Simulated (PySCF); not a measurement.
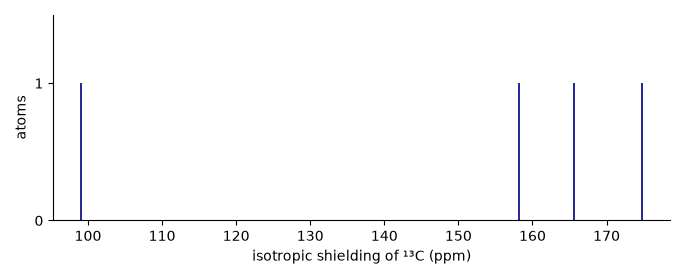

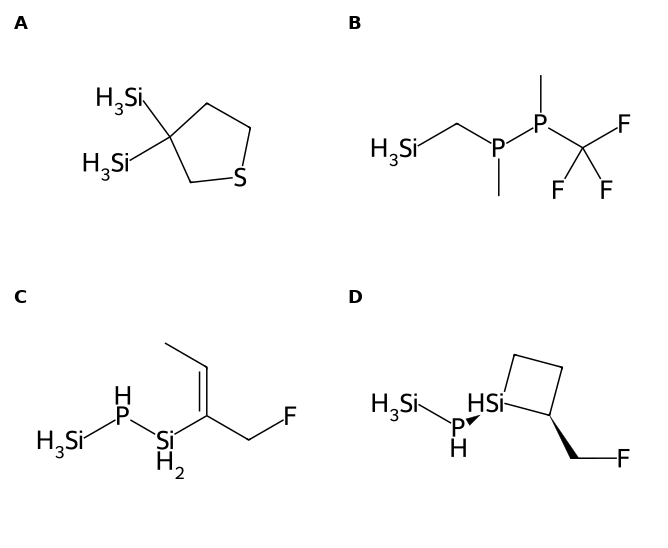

The sticks are computed shieldings of one of the molecules, for one fixed geometry (GFN2-xTB) with near-equal lines merged to their mean. Low shielding means a high chemical shift. Method: GIAO PBE0/pcSseg-1 NMR shielding, non-relativistic, gas phase (PySCF 2.14.0).

Question: Which molecule gives this pattern?

Answer: D, `FC[C@@H]1CC[Si@@H]1P[SiH3]`. Its 4 C atoms give lines at 99.1, 158.1, 165.6, 174.8 ppm.

The geometry is semi-empirical. Around P, Si such bond lengths and angles can be off by a tenth of an ångström or more and by several degrees, and values that hang on the shape move with them.

Run times: 4 timed runs behind this (PBE0/pcSseg-1 NMR shielding; inputs of 19 to 21 atoms) needed 71 s to 2 min of wall time each, on one thread of Arm Neoverse N1. The hosts were shared with other jobs.
